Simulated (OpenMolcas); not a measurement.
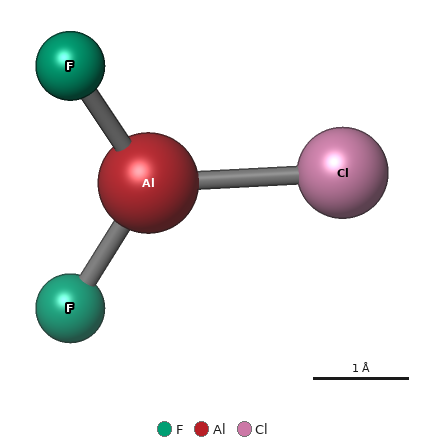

*The structure as given in the input (ball-and-stick view, seen at a tilt). Sticks mark near contacts.*

# Single-point calculation, with input and output: AlClF$_{2}$ (part 1 of 2)

The run: single-point calculation of AlClF$_{2}$. Method and program: FNO-MP2/cc-pVTZ, RHF (OpenMolcas 26.06).

The geometry comes from this level: PBE0-D4/def2-TZVP.

The input
```
&gateway
baslib = $CurrDir
coord = geom.xyz
basis = cc-pVTZ
group = NoSym
ricd
&seward
&scf
prorbitals = 1 1
&mbpt2
fnomp2 = 0.5
domp2
frozen = 12
```

File geom.xyz
```
4

F      0.997200     0.721760     1.149640
Al     0.069280    -0.050750     0.053570
F      0.273490    -1.653820    -0.164660
Cl    -1.339980     0.982810    -1.038560
```

Run on 1 thread of Arm Neoverse V2, 24 GiB of memory available, shared host.

Launch command:
```bash
export MOLCAS_MEM=1860
pymolcas job.input > job.log
```

The program's output
```
--- Start Module: gateway ---

                                              &GATEWAY

                       available to each process: 1.9 GB of memory, 1 thread

 Basis Set     1 Label: F.CC-PVTZ
 Basis set is read from library:.
 basistype.tbl is not found

 Basis Set     2 Label: AL.CC-PVTZ
 Basis set is read from library:.
 basistype.tbl is not found

 Basis Set     3 Label: F.CC-PVTZ
 Basis set is read from library:.
 basistype.tbl is not found

 Basis Set     4 Label: CL.CC-PVTZ
 Basis set is read from library:.
 basistype.tbl is not found

++    Symmetry information:
      ---------------------

                    Character Table for C1

                             E
                    a        1  x, y, xy, Rz, z, xz, Ry, yz, Rx, I
--

++    Basis set information:
      ----------------------

      Basis set label: F.CC-PVTZ.........

      Electronic valence basis set:
      ------------------
      Associated Effective Charge   9.000000 au
      Associated Actual Charge      9.000000 au
      Nuclear Model: Point charge

      Shell  nPrim  nBasis  Cartesian Spherical Contaminant
         s      10       4        X
         p       5       3        X
         d       2       2                 X
         f       1       1                 X

      Basis set label: AL.CC-PVTZ.........

      Electronic valence basis set:
      ------------------
      Associated Effective Charge  13.000000 au
      Associated Actual Charge     13.000000 au
      Nuclear Model: Point charge

      Shell  nPrim  nBasis  Cartesian Spherical Contaminant
         s      15       5        X
         p       9       4        X
         d       2       2                 X
         f       1       1                 X

      Basis set label: F.CC-PVTZ.........

      Electronic valence basis set:
      ------------------
      Associated Effective Charge   9.000000 au
      Associated Actual Charge      9.000000 au
      Nuclear Model: Point charge

      Shell  nPrim  nBasis  Cartesian Spherical Contaminant
         s      10       4        X
         p       5       3        X
         d       2       2                 X
         f       1       1                 X

      Basis set label: CL.CC-PVTZ.........

      Electronic valence basis set:
      ------------------
      Associated Effective Charge  17.000000 au
      Associated Actual Charge     17.000000 au
      Nuclear Model: Point charge

      Shell  nPrim  nBasis  Cartesian Spherical Contaminant
         s      15       5        X
         p       9       4        X
         d       2       2                 X
         f       1       1                 X
--

++    Molecular structure info:
      -------------------------

                    ************************************************
                    **** Cartesian Coordinates / bohr, angstrom ****
                    ************************************************

     Center  Label                x              y              z                     x              y              z
        1      F1               1.884435       1.363929       2.172505              0.997200       0.721760       1.149640
        2      AL2              0.130920      -0.095904       0.101233              0.069280      -0.050750       0.053570
        3      F3               0.516821      -3.125267      -0.311162              0.273490      -1.653820      -0.164660
        4      CL4             -2.532195       1.857242      -1.962594             -1.339980       0.982810      -1.038560

                    ***************************************
                    *    InterNuclear Distances / bohr    *
                    ***************************************

               1 F1            2 AL2           3 F3            4 CL4
    1 F1       0.000000
    2 AL2      3.081573        0.000000
    3 F3       5.309599        3.081563        0.000000
    4 CL4      6.070339        3.894399        6.070348        0.000000

                    *******************************************
                    *    InterNuclear Distances / angstrom    *
                    *******************************************

               1 F1            2 AL2           3 F3            4 CL4
    1 F1       0.000000
    2 AL2      1.630698        0.000000
    3 F3       2.809719        1.630693        0.000000
    4 CL4      3.212285        2.060827        3.212290        0.000000
--

            Nuclear Potential Energy            198.34793512 au

--- Stop Module: gateway /rc=_RC_ALL_IS_WELL_ ---

--- Start Module: seward ---

                                              &SEWARD

                       available to each process: 1.9 GB of memory, 1 thread

               SEWARD will generate:
                  Multipole Moment integrals up to order  2
                  Kinetic Energy integrals
                  Nuclear Attraction integrals (point charge)
                  One-Electron Hamiltonian integrals
                  Velocity integrals
                  Orbital angular momentum around ( -0.3942   0.2891  -0.3055 )
                  Velocity quadrupole around ( -0.3942   0.2891  -0.3055 )
                  RI decomposed two-electron repulsion integrals stored Cholesky style
                   - acCD auxiliary basis
                   - CD Threshold:   1.00E-04

                   Integrals are discarded if absolute value <: 1.00E-14
                   Integral cutoff threshold is set to       <: 1.00E-16

            Nuclear Potential Energy            198.34793512 au

      Basis set specifications :
      Symmetry species         a
      Basis functions          128

--- Stop Module: seward /rc=_RC_ALL_IS_WELL_ ---
--- Module seward spent 1 second ---

--- Start Module: scf ---

                                                &SCF

                       available to each process: 1.9 GB of memory, 1 thread

++    Input section:
      --------------

      Header of the integral files:

      Cartesian coordinates in angstrom:
      -----------------------------------------------------
      No.  Label        X            Y            Z
      -----------------------------------------------------
       1   F1         0.99720000   0.72176000   1.14964000
       2   AL2        0.06928000  -0.05075000   0.05357000
       3   F3         0.27349000  -1.65382000  -0.16466000
       4   CL4       -1.33998000   0.98281000  -1.03856000
      -----------------------------------------------------
      Nuclear repulsion energy =  198.34793512
--

++    Orbital specifications:
      -----------------------

      Symmetry species               1
                                     a
      Frozen orbitals                0
      Occupied orbitals             24
      Secondary orbitals           104
      Deleted orbitals               0
      Total number of orbitals     128
      Number of basis functions    128
--

      Molecular charge                           0.000

++    Optimization specifications:
      ----------------------------

      SCF Algorithm: LK-RI/DF
      LK screening threshold:                     4.50E-02
      Local-Exchange (LK) algorithm.
       - the density matrix is decomposed
      The actual AO density is used
      Number of density matrices in core                 5
      Maximum number of NDDO SCF iterations            400
      Maximum number of HF SCF iterations              400
      Threshold for SCF energy change             1.00E-09
      Threshold for density matrix                1.00E-04
      Threshold for Fock matrix                   1.50E-04
      Threshold for linear dependence             1.00E-09
      Threshold at which DIIS is turned on        1.50E-01
      Maximum depth in the DIIS procedure                5
      Maximum depth in the BFGS Hessian update          30
      Threshold at which QNR/C2DIIS is turned on  7.50E-02
      Threshold for Norm(delta) (QNR/C2DIIS)      1.00E-03
      All orbitals punched on: SCFORB
--

      Input vectors read from INPORB
      Orbital file label: *Guess orbitals

++ Convergence information
                                   SCF        iterations: Energy and convergence statistics

Iter     Tot. SCF        One-elec.       Two-elec.     Energy      Max Dij or  Max Fij      DNorm      TNorm      AccCon     Time
         Energy          Energy          Energy        Change      Delta Norm                                                in Sec.
   1  -900.311113935 -1647.227881000   548.568831942   0.00E+00    2.04E-01*   1.80E-01*    9.78E+00   2.34E+02   None         0.
   2  -900.563091646 -1645.597050358   546.686023589  -2.52E-01*   1.23E-01*   6.90E-02*    9.93E+00   2.33E+02   EDIIS        0.
   3  -900.607216064 -1648.734564711   549.779413524  -4.41E-02*   2.08E-02*   3.37E-02*    1.01E+01   2.34E+02   c2DIIS       0.
   4  -900.635584169 -1647.314476503   548.330957211  -2.84E-02*   7.85E-03*   3.21E-03*    1.00E+01   2.34E+02   QNRc2DIIS    0.
   5  -900.635725988 -1647.343245722   548.359584610  -1.42E-04*   3.63E-03*   9.43E-04*    1.01E+01   2.34E+02   QNRc2DIIS    0.
   6  -900.635743909 -1647.344467172   548.360788139  -1.79E-05*   4.64E-04    1.30E-04     1.01E+01   2.34E+02   QNRc2DIIS    0.
   7  -900.635744333 -1647.333537478   548.349858022  -4.23E-07*   1.64E-04    7.06E-05     1.01E+01   2.34E+02   QNRc2DIIS    0.
   8  -900.635744406 -1647.335913544   548.352234015  -7.30E-08*   3.69E-05    1.01E-05     1.01E+01   2.34E+02   QNRc2DIIS    0.
   9  -900.635744409 -1647.336553293   548.352873761  -2.95E-09*   8.77E-06    4.22E-06     1.01E+01   2.34E+02   QNRc2DIIS    0.
  10  -900.635744409 -1647.336401222   548.352721690  -2.63E-10    3.06E-06    7.59E-07     1.01E+01   2.34E+02   QNRc2DIIS    0.

       Convergence after  10 Iterations
--

 *****************************************************************************************************************************
 *                                             SCF/KS-DFT Program, Final results                                             *
 *                                                       Final Results                                                       *
 *****************************************************************************************************************************

::    Total SCF energy                               -900.6357444088
      One-electron energy                           -1647.3364012219
      Two-electron energy                             548.3527216896
      Nuclear repulsion energy                        198.3479351234
      Kinetic energy (interpolated)                   900.5314862754
      Virial theorem                                    1.0001157740
      Total spin, S(S+1)                                0.0000000000
      Total spin, S                                     0.0000000000
      Max non-diagonal density matrix element           0.0000026918
      Max non-diagonal Fock matrix element              0.0000002549

      All orbitals with orbital energies smaller than  E(LUMO)+0.5 are printed

++    Molecular orbitals:
      -------------------

      Title: SCF orbitals

      Molecular orbitals for symmetry species 1: a
```

Time and hardware: the OpenMolcas run behind this (4 atoms in its input) took 6.9 s of wall time on one thread of Arm Neoverse V2. The machine was shared with other jobs.
